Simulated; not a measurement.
**Run report: CH10AsNSi, geometry relaxation (part 4 of 4)**

Continued. System: CH10AsNSi. Method: RKS PBE0-D4/def2-TZVP. The geometry is a transition state displaced along its imaginary mode. The reaction was set up to form Si1–As8 and N2–H7 and to break Si1–N2 and H7–As8 (atoms counted from 1 in the order of the input); sticks are drawn by distance alone.

Geometry of the input (Å):
```
Si -0.1084  0.1617  1.5443
N  0.5676  -0.5560  -0.0960
C  -0.4226  -1.3834  -0.8271
H  0.8863  0.9704  2.2520
H  -1.5406  0.4667  1.4725
H  -0.0581  -1.2091  2.2374
H  0.7300  0.1467  -0.5408
As -0.0384  2.5597  -0.3416
H  1.4463  -1.0700  0.0487
H  -1.2354  -0.7098  -1.1013
H  -0.7956  -2.1789  -0.1799
H  0.0332  -1.8079  -1.7197
H  -0.7623  2.0825  -1.6173
H  1.2976  2.5276  -1.1310
```

Trajectory as extended XYZ, continued:
```
14
Properties=species:S:1:pos:R:3:forces:R:3 step=48 energy=-71396.33580
Si   -0.4376    0.8662    1.6305   -0.0239   0.0237  -0.0211
N     1.0635   -0.7702   -0.3999   -0.0005  -0.0417   0.0280
C     0.1657   -1.5923   -1.1957    0.0045   0.0056   0.0050
H     0.8568    0.4662    2.2381    0.0007   0.0038  -0.0015
H    -1.1662    1.6583    2.6654   -0.0010  -0.0051   0.0039
H    -1.2583   -0.3350    1.3323    0.0058   0.0011   0.0093
H     1.7889   -0.3624   -0.9755    0.0072   0.0128  -0.0136
As   -0.0719    2.2527   -0.2501   -0.1198  -0.0231  -0.0752
H     1.5281   -1.3247    0.3088   -0.0120   0.0124  -0.0186
H    -0.3324   -0.9669   -1.9397    0.0064  -0.0033  -0.0010
H    -0.6116   -2.0038   -0.5487   -0.0015  -0.0018  -0.0036
H     0.6489   -2.4264   -1.7217   -0.0016   0.0166   0.0091
H    -1.2645    3.1715    0.0221    0.0723  -0.0499   0.0294
H    -0.9095    1.3671   -1.1659    0.0633   0.0490   0.0499
14
Properties=species:S:1:pos:R:3:forces:R:3 step=49 energy=-71396.33692
Si   -0.4393    0.8674    1.6242    0.0010   0.0015  -0.0171
N     1.0642   -0.7740   -0.3958    0.0004  -0.0277   0.0121
C     0.1679   -1.5951   -1.1940    0.0058   0.0043   0.0003
H     0.8561    0.4717    2.2323   -0.0010  -0.0022   0.0029
H    -1.1681    1.6591    2.6593   -0.0031   0.0020  -0.0038
H    -1.2591   -0.3350    1.3291    0.0054  -0.0015   0.0079
H     1.7878   -0.3616   -0.9710    0.0014   0.0063  -0.0048
As   -0.0733    2.2488   -0.2595   -0.0725  -0.0084  -0.0241
H     1.5309   -1.3296    0.3103   -0.0096   0.0107  -0.0138
H    -0.3310   -0.9685   -1.9365    0.0062  -0.0047   0.0018
H    -0.6088   -2.0101   -0.5485   -0.0008  -0.0012  -0.0039
H     0.6532   -2.4264   -1.7223   -0.0040   0.0116   0.0068
H    -1.2510    3.1727    0.0436    0.0361  -0.0087   0.0012
H    -0.9294    1.3807   -1.1712    0.0346   0.0178   0.0347
14
Properties=species:S:1:pos:R:3:forces:R:3 step=50 energy=-71396.33705
Si   -0.4394    0.8668    1.6159    0.0131   0.0110   0.0168
N     1.0635   -0.7783   -0.3919   -0.0018  -0.0046  -0.0021
C     0.1705   -1.5991   -1.1938    0.0049   0.0030  -0.0030
H     0.8560    0.4751    2.2268   -0.0005  -0.0005   0.0032
H    -1.1700    1.6599    2.6487   -0.0052  -0.0025   0.0034
H    -1.2570   -0.3384    1.3268    0.0027   0.0016  -0.0037
H     1.7856   -0.3605   -0.9655   -0.0053   0.0015   0.0038
As   -0.0796    2.2516   -0.2654    0.0130  -0.0253   0.0007
H     1.5319   -1.3349    0.3120   -0.0046   0.0058  -0.0052
H    -0.3280   -0.9717   -1.9358    0.0045  -0.0043   0.0022
H    -0.6067   -2.0178   -0.5512   -0.0002  -0.0002  -0.0032
H     0.6591   -2.4274   -1.7232   -0.0043   0.0043   0.0031
H    -1.2369    3.1911    0.0573   -0.0072  -0.0131  -0.0116
H    -0.9491    1.3838   -1.1606   -0.0090   0.0233  -0.0043
14
Properties=species:S:1:pos:R:3:forces:R:3 step=52 energy=-71396.33745
Si   -0.4385    0.8687    1.6230   -0.0020  -0.0010  -0.0049
N     1.0575   -0.7753   -0.3934    0.0039  -0.0103  -0.0005
C     0.1720   -1.6006   -1.1990    0.0046   0.0057  -0.0001
H     0.8570    0.4797    2.2354    0.0022  -0.0008   0.0013
H    -1.1722    1.6624    2.6532   -0.0006   0.0024  -0.0013
H    -1.2534   -0.3385    1.3348    0.0023  -0.0012   0.0038
H     1.7804   -0.3546   -0.9637   -0.0027  -0.0003   0.0029
As   -0.0757    2.2372   -0.2700   -0.0044  -0.0081  -0.0014
H     1.5248   -1.3290    0.3134   -0.0033   0.0037  -0.0059
H    -0.3237   -0.9761   -1.9454    0.0037  -0.0039   0.0016
H    -0.6077   -2.0205   -0.5604   -0.0006  -0.0002  -0.0025
H     0.6667   -2.4283   -1.7237   -0.0044   0.0048   0.0031
H    -1.2201    3.1921    0.0529   -0.0025   0.0052  -0.0007
H    -0.9672    1.3831   -1.1569    0.0039   0.0039   0.0046
14
Properties=species:S:1:pos:R:3:forces:R:3 step=53 energy=-71396.33749
Si   -0.4384    0.8692    1.6238   -0.0036  -0.0006  -0.0015
N     1.0567   -0.7762   -0.3931    0.0023  -0.0051  -0.0023
C     0.1732   -1.6014   -1.2009    0.0035   0.0052   0.0006
H     0.8575    0.4822    2.2369    0.0021   0.0005   0.0000
H    -1.1729    1.6641    2.6525    0.0003   0.0014  -0.0006
H    -1.2517   -0.3397    1.3383    0.0012  -0.0010   0.0022
H     1.7802   -0.3543   -0.9619   -0.0025  -0.0010   0.0031
As   -0.0767    2.2338   -0.2720   -0.0028  -0.0033  -0.0028
H     1.5233   -1.3301    0.3139   -0.0012   0.0010  -0.0024
H    -0.3204   -0.9771   -1.9486    0.0024  -0.0022   0.0007
H    -0.6083   -2.0213   -0.5643   -0.0007   0.0003  -0.0018
H     0.6691   -2.4292   -1.7241   -0.0030   0.0019   0.0014
H    -1.2143    3.1961    0.0531   -0.0012   0.0040   0.0024
H    -0.9773    1.3842   -1.1535    0.0032  -0.0010   0.0011
14
Properties=species:S:1:pos:R:3:forces:R:3 step=54 energy=-71396.33752
Si   -0.4382    0.8697    1.6248   -0.0020   0.0006   0.0019
N     1.0563   -0.7774   -0.3926   -0.0002   0.0000  -0.0036
C     0.1743   -1.6014   -1.2030    0.0018   0.0038   0.0013
H     0.8586    0.4856    2.2379    0.0010   0.0013  -0.0006
H    -1.1734    1.6662    2.6518    0.0010  -0.0003  -0.0001
H    -1.2495   -0.3413    1.3429    0.0001  -0.0005   0.0004
H     1.7810   -0.3549   -0.9593   -0.0017  -0.0011   0.0025
As   -0.0784    2.2301   -0.2743   -0.0024   0.0013  -0.0019
H     1.5210   -1.3319    0.3149    0.0009  -0.0019   0.0015
H    -0.3157   -0.9768   -1.9528    0.0009   0.0000  -0.0004
H    -0.6101   -2.0201   -0.5692   -0.0006   0.0010  -0.0010
H     0.6707   -2.4300   -1.7243   -0.0010  -0.0014  -0.0006
H    -1.2099    3.1991    0.0536    0.0008   0.0000   0.0020
H    -0.9867    1.3833   -1.1503    0.0013  -0.0027  -0.0015
14
Properties=species:S:1:pos:R:3:forces:R:3 step=55 energy=-71396.33756
Si   -0.4375    0.8709    1.6264    0.0020   0.0010   0.0043
N     1.0563   -0.7793   -0.3917   -0.0031   0.0046  -0.0033
C     0.1753   -1.6001   -1.2061   -0.0008   0.0016   0.0017
H     0.8610    0.4907    2.2388   -0.0007   0.0016  -0.0010
H    -1.1730    1.6690    2.6520    0.0013  -0.0017  -0.0002
H    -1.2463   -0.3429    1.3492   -0.0009   0.0001  -0.0010
H     1.7838   -0.3575   -0.9553   -0.0002  -0.0009   0.0013
As   -0.0814    2.2259   -0.2771   -0.0041   0.0055   0.0003
H     1.5174   -1.3355    0.3167    0.0024  -0.0042   0.0048
H    -0.3085   -0.9742   -1.9586   -0.0001   0.0020  -0.0011
H    -0.6139   -2.0157   -0.5761    0.0000   0.0020  -0.0005
H     0.6709   -2.4308   -1.7245    0.0013  -0.0044  -0.0026
H    -1.2082    3.1999    0.0537    0.0035  -0.0048  -0.0005
H    -0.9961    1.3798   -1.1471   -0.0005  -0.0024  -0.0023
14
Properties=species:S:1:pos:R:3:forces:R:3 step=56 energy=-71396.33765
Si   -0.4342    0.8733    1.6302    0.0043   0.0021   0.0060
N     1.0571   -0.7837   -0.3889   -0.0055   0.0104   0.0002
C     0.1767   -1.5953   -1.2129   -0.0097  -0.0025   0.0008
H     0.8683    0.5017    2.2400   -0.0041   0.0030  -0.0036
H    -1.1695    1.6744    2.6535    0.0017  -0.0041   0.0009
H    -1.2381   -0.3460    1.3627   -0.0013   0.0018  -0.0017
H     1.7927   -0.3659   -0.9448    0.0002  -0.0015   0.0001
As   -0.0898    2.2185   -0.2825   -0.0038   0.0104   0.0001
H     1.5072   -1.3450    0.3224    0.0019  -0.0051   0.0056
H    -0.2909   -0.9651   -1.9721    0.0015   0.0013   0.0025
H    -0.6250   -2.0016   -0.5922    0.0058   0.0062  -0.0030
H     0.6690   -2.4322   -1.7244    0.0036  -0.0068  -0.0044
H    -1.2120    3.1978    0.0507    0.0075  -0.0147  -0.0019
H    -1.0116    1.3692   -1.1418   -0.0022  -0.0003  -0.0015
14
Properties=species:S:1:pos:R:3:forces:R:3 step=58 energy=-71396.33776
Si   -0.4233    0.8768    1.6355    0.0048   0.0081   0.0041
N     1.0568   -0.7907   -0.3807    0.0090   0.0029   0.0083
C     0.1781   -1.5824   -1.2261   -0.0373  -0.0012  -0.0062
H     0.8882    0.5207    2.2362   -0.0103   0.0033  -0.0068
H    -1.1549    1.6822    2.6579    0.0010  -0.0064   0.0055
H    -1.2209   -0.3512    1.3869    0.0037   0.0080  -0.0014
H     1.8136   -0.3866   -0.9189   -0.0166  -0.0118   0.0097
As   -0.1081    2.2091   -0.2918   -0.0105  -0.0040  -0.0072
H     1.4793   -1.3628    0.3399   -0.0107   0.0098  -0.0176
H    -0.2524   -0.9425   -2.0007    0.0185  -0.0218   0.0308
H    -0.6517   -1.9659   -0.6260    0.0380   0.0212  -0.0225
H     0.6625   -2.4341   -1.7213   -0.0040   0.0040   0.0002
H    -1.2343    3.1842    0.0413    0.0100  -0.0206   0.0038
H    -1.0330    1.3434   -1.1321    0.0045   0.0086  -0.0008
14
Properties=species:S:1:pos:R:3:forces:R:3 step=59 energy=-71396.33788
Si   -0.4241    0.8759    1.6332   -0.0034  -0.0029  -0.0038
N     1.0551   -0.7871   -0.3816    0.0048  -0.0008   0.0024
C     0.1769   -1.5850   -1.2216   -0.0196   0.0009  -0.0031
H     0.8848    0.5128    2.2344   -0.0040   0.0029  -0.0041
H    -1.1549    1.6777    2.6590    0.0015  -0.0009   0.0016
H    -1.2257   -0.3476    1.3767    0.0024   0.0030   0.0032
H     1.8075   -0.3813   -0.9240   -0.0055  -0.0041   0.0040
As   -0.1033    2.2134   -0.2892   -0.0044   0.0033  -0.0026
H     1.4834   -1.3558    0.3379   -0.0040   0.0029  -0.0063
H    -0.2631   -0.9480   -1.9923    0.0093  -0.0102   0.0130
H    -0.6454   -1.9740   -0.6162    0.0167   0.0093  -0.0104
H     0.6640   -2.4328   -1.7206   -0.0015   0.0024   0.0009
H    -1.2345    3.1817    0.0444    0.0050  -0.0083   0.0001
H    -1.0207    1.3502   -1.1400    0.0027   0.0025   0.0051
14
Properties=species:S:1:pos:R:3:forces:R:3 step=60 energy=-71396.33793
Si   -0.4224    0.8771    1.6335    0.0065  -0.0043  -0.0010
N     1.0545   -0.7885   -0.3794    0.0075  -0.0030   0.0016
C     0.1774   -1.5822   -1.2245   -0.0198   0.0016  -0.0037
H     0.8891    0.5174    2.2309   -0.0047   0.0008  -0.0008
H    -1.1508    1.6793    2.6607    0.0002   0.0008  -0.0004
H    -1.2228   -0.3484    1.3824    0.0021   0.0039   0.0010
H     1.8118   -0.3858   -0.9175   -0.0081  -0.0056   0.0058
As   -0.1067    2.2114   -0.2920   -0.0107  -0.0013   0.0025
H     1.4763   -1.3595    0.3422   -0.0057   0.0054  -0.0093
H    -0.2542   -0.9432   -1.9985    0.0106  -0.0124   0.0151
H    -0.6509   -1.9662   -0.6241    0.0187   0.0096  -0.0117
H     0.6631   -2.4330   -1.7198   -0.0030   0.0040   0.0016
H    -1.2393    3.1770    0.0441    0.0036  -0.0029  -0.0031
H    -1.0251    1.3448   -1.1380    0.0030   0.0035   0.0024
14
Properties=species:S:1:pos:R:3:forces:R:3 step=61 energy=-71396.33798
Si   -0.4164    0.8798    1.6360    0.0040  -0.0078  -0.0030
N     1.0533   -0.7920   -0.3747    0.0190  -0.0081   0.0026
C     0.1784   -1.5760   -1.2315   -0.0259   0.0044  -0.0054
H     0.8995    0.5265    2.2276   -0.0042   0.0009  -0.0019
H    -1.1413    1.6835    2.6645   -0.0002   0.0027  -0.0014
H    -1.2147   -0.3493    1.3949    0.0032   0.0044   0.0014
H     1.8216   -0.3967   -0.9030   -0.0196  -0.0121   0.0129
As   -0.1165    2.2066   -0.2972   -0.0091  -0.0032   0.0031
H     1.4603   -1.3684    0.3518   -0.0119   0.0143  -0.0221
H    -0.2339   -0.9326   -2.0129    0.0166  -0.0223   0.0264
H    -0.6637   -1.9487   -0.6423    0.0303   0.0138  -0.0191
H     0.6608   -2.4338   -1.7183   -0.0081   0.0093   0.0037
H    -1.2518    3.1678    0.0412    0.0016   0.0016  -0.0024
H    -1.0356    1.3334   -1.1359    0.0042   0.0019   0.0053
14
Properties=species:S:1:pos:R:3:forces:R:3 step=63 energy=-71396.33808
Si   -0.4126    0.8811    1.6369    0.0015   0.0030   0.0020
N     1.0516   -0.7944   -0.3716    0.0145  -0.0082  -0.0003
C     0.1793   -1.5725   -1.2363   -0.0067   0.0062  -0.0010
H     0.9063    0.5310    2.2229    0.0009  -0.0012   0.0013
H    -1.1327    1.6878    2.6666   -0.0008  -0.0003   0.0002
H    -1.2110   -0.3491    1.4037    0.0007   0.0010  -0.0012
H     1.8275   -0.4050   -0.8931   -0.0131  -0.0055   0.0089
As   -0.1238    2.2066   -0.2983    0.0024  -0.0073  -0.0017
H     1.4480   -1.3738    0.3580   -0.0069   0.0095  -0.0131
H    -0.2204   -0.9268   -2.0214    0.0072  -0.0100   0.0097
H    -0.6704   -1.9379   -0.6549    0.0098   0.0030  -0.0075
H     0.6598   -2.4341   -1.7179   -0.0050   0.0053   0.0026
H    -1.2640    3.1616    0.0392   -0.0041   0.0033   0.0006
H    -1.0377    1.3257   -1.1338   -0.0004   0.0012  -0.0003
14
Properties=species:S:1:pos:R:3:forces:R:3 step=64 energy=-71396.33813
Si   -0.4086    0.8836    1.6395   -0.0027   0.0049   0.0023
N     1.0500   -0.7973   -0.3685    0.0133  -0.0073  -0.0025
C     0.1804   -1.5688   -1.2420    0.0025   0.0078   0.0027
H     0.9130    0.5373    2.2212    0.0031  -0.0011   0.0015
H    -1.1258    1.6927    2.6693    0.0000  -0.0016   0.0000
H    -1.2058   -0.3486    1.4135   -0.0007  -0.0007  -0.0007
H     1.8330   -0.4125   -0.8826   -0.0121  -0.0041   0.0076
As   -0.1308    2.2031   -0.3013    0.0087  -0.0047  -0.0028
H     1.4361   -1.3803    0.3636   -0.0054   0.0078  -0.0097
H    -0.2060   -0.9205   -2.0311    0.0031  -0.0044   0.0036
H    -0.6776   -1.9274   -0.6692    0.0018  -0.0005  -0.0031
H     0.6591   -2.4341   -1.7185   -0.0031   0.0017   0.0010
H    -1.2723    3.1562    0.0367   -0.0052   0.0032   0.0019
H    -1.0448    1.3168   -1.1306   -0.0034  -0.0010  -0.0019
14
Properties=species:S:1:pos:R:3:forces:R:3 step=65 energy=-71396.33817
Si   -0.4034    0.8874    1.6435   -0.0047   0.0048   0.0016
N     1.0479   -0.8014   -0.3641    0.0144  -0.0077  -0.0054
C     0.1824   -1.5633   -1.2503    0.0071   0.0108   0.0070
H     0.9224    0.5471    2.2192    0.0036  -0.0007   0.0011
H    -1.1167    1.7002    2.6733    0.0011  -0.0025  -0.0014
H    -1.1985   -0.3482    1.4285   -0.0013  -0.0013   0.0001
H     1.8410   -0.4227   -0.8674   -0.0166  -0.0062   0.0091
As   -0.1405    2.1959   -0.3067    0.0107  -0.0011  -0.0008
H     1.4194   -1.3899    0.3712   -0.0064   0.0092  -0.0111
H    -0.1847   -0.9111   -2.0454    0.0024  -0.0035   0.0049
H    -0.6880   -1.9121   -0.6902    0.0020   0.0004  -0.0033
H     0.6584   -2.4339   -1.7194   -0.0025  -0.0019  -0.0010
H    -1.2818    3.1488    0.0330   -0.0044   0.0030   0.0020
H    -1.0580    1.3034   -1.1251   -0.0053  -0.0033  -0.0027
14
Properties=species:S:1:pos:R:3:forces:R:3 step=66 energy=-71396.33820
Si   -0.4006    0.8895    1.6457    0.0025   0.0060   0.0037
N     1.0469   -0.8041   -0.3613    0.0106  -0.0097  -0.0059
C     0.1845   -1.5592   -1.2563    0.0038   0.0100   0.0070
H     0.9287    0.5540    2.2169   -0.0001  -0.0009   0.0012
H    -1.1108    1.7054    2.6751    0.0005  -0.0023  -0.0012
H    -1.1943   -0.3488    1.4403    0.0004   0.0006  -0.0023
H     1.8469   -0.4297   -0.8568   -0.0172  -0.0065   0.0087
As   -0.1469    2.1889   -0.3119    0.0000  -0.0046   0.0014
H     1.4080   -1.3958    0.3767   -0.0067   0.0095  -0.0118
H    -0.1682   -0.9046   -2.0560    0.0036  -0.0057   0.0088
H    -0.6951   -1.9004   -0.7054    0.0081   0.0035  -0.0057
H     0.6582   -2.4343   -1.7194   -0.0029  -0.0012  -0.0010
H    -1.2844    3.1457    0.0308   -0.0009   0.0012   0.0010
H    -1.0728    1.2937   -1.1183   -0.0017   0.0000  -0.0039
14
Properties=species:S:1:pos:R:3:forces:R:3 step=68 energy=-71396.33820
Si   -0.3984    0.8921    1.6468    0.0062  -0.0088  -0.0014
N     1.0448   -0.8062   -0.3586    0.0039  -0.0083  -0.0059
C     0.1859   -1.5578   -1.2597    0.0112   0.0057   0.0079
H     0.9331    0.5593    2.2145   -0.0006  -0.0005   0.0024
H    -1.1070    1.7074    2.6777   -0.0004   0.0025  -0.0036
H    -1.1901   -0.3480    1.4446   -0.0006   0.0016   0.0013
H     1.8483   -0.4333   -0.8488   -0.0044  -0.0011   0.0023
As   -0.1510    2.1852   -0.3157   -0.0052   0.0008   0.0062
H     1.3998   -1.3997    0.3805   -0.0026   0.0041  -0.0030
H    -0.1585   -0.9017   -2.0612   -0.0015   0.0028  -0.0046
H    -0.6985   -1.8952   -0.7153   -0.0050  -0.0027   0.0025
H     0.6590   -2.4348   -1.7199   -0.0004  -0.0009  -0.0006
H    -1.2861    3.1430    0.0324   -0.0001   0.0036  -0.0060
H    -1.0813    1.2898   -1.1171   -0.0004   0.0013   0.0025
14
Properties=species:S:1:pos:R:3:forces:R:3 step=69 energy=-71396.33816 accepted=F
Si   -0.3935    0.8933    1.6491   -0.0101  -0.0023  -0.0001
N     1.0430   -0.8104   -0.3556   -0.0101  -0.0009  -0.0007
C     0.1890   -1.5558   -1.2657    0.0110  -0.0010   0.0057
H     0.9402    0.5652    2.2148   -0.0007   0.0026  -0.0047
H    -1.1009    1.7122    2.6776   -0.0008  -0.0003   0.0052
H    -1.1837   -0.3491    1.4543    0.0013   0.0032   0.0021
H     1.8523   -0.4406   -0.8374    0.0136   0.0079  -0.0065
As   -0.1603    2.1810   -0.3186    0.0009  -0.0031  -0.0163
H     1.3878   -1.4066    0.3857    0.0036  -0.0055   0.0089
H    -0.1417   -0.8975   -2.0705   -0.0054   0.0100  -0.0162
H    -0.7037   -1.8864   -0.7314   -0.0156  -0.0077   0.0091
H     0.6600   -2.4366   -1.7208    0.0025   0.0007   0.0006
H    -1.2892    3.1469    0.0284    0.0030  -0.0088   0.0070
H    -1.0993    1.2847   -1.1098    0.0067   0.0051   0.0058
14
Properties=species:S:1:pos:R:3:forces:R:3 step=70 energy=-71396.33823
Si   -0.3970    0.8913    1.6482   -0.0020   0.0044  -0.0012
N     1.0452   -0.8068   -0.3586   -0.0010  -0.0040  -0.0013
C     0.1870   -1.5562   -1.2618   -0.0003   0.0023   0.0019
H     0.9346    0.5603    2.2166   -0.0004  -0.0006  -0.0012
H    -1.1053    1.7107    2.6759    0.0004  -0.0016   0.0015
H    -1.1896   -0.3490    1.4505    0.0015  -0.0007  -0.0008
H     1.8506   -0.4354   -0.8464   -0.0008   0.0010   0.0004
As   -0.1536    2.1810   -0.3171   -0.0006   0.0007   0.0003
H     1.3967   -1.4008    0.3816   -0.0003   0.0003   0.0000
H    -0.1527   -0.8996   -2.0652    0.0004  -0.0016   0.0016
H    -0.7006   -1.8907   -0.7202    0.0020   0.0009  -0.0016
H     0.6588   -2.4351   -1.7198   -0.0004  -0.0002  -0.0004
H    -1.2852    3.1434    0.0304    0.0007   0.0008   0.0000
H    -1.0890    1.2869   -1.1139    0.0007  -0.0016   0.0008
```

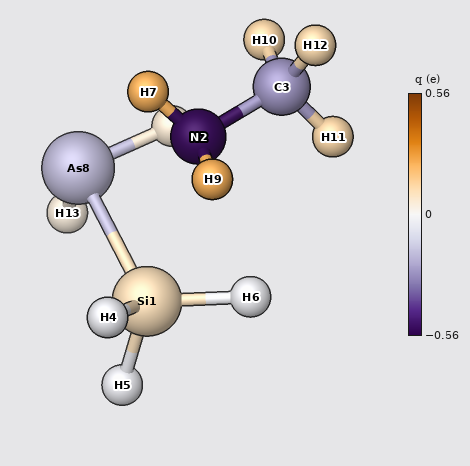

Figure 1. Mulliken charges, as the colour of each atom (ball-and-stick view, seen at a tilt; atoms are numbered from 1 in the order of the input). By element: Si +0.11, N −0.53, C −0.27, H −0.04 to +0.24 and As −0.20 e.

Results in brief:

```csv
quantity,value
outcome,converged
total energy,−71396.3383 eV
mean-field energy,−71396.0813 eV
dispersion energy,−0.2569 eV
SCF solution under orbital rotations,stable
largest force (length of the vector) at the end,0.005 eV/Å
dipole moment,2.46 D
hardware,"8 threads of Arm Neoverse V1, 23 GiB of memory available, shared host"
wall time,2.8 min (CPU time 20 min)
peak memory,0.69 GiB
```
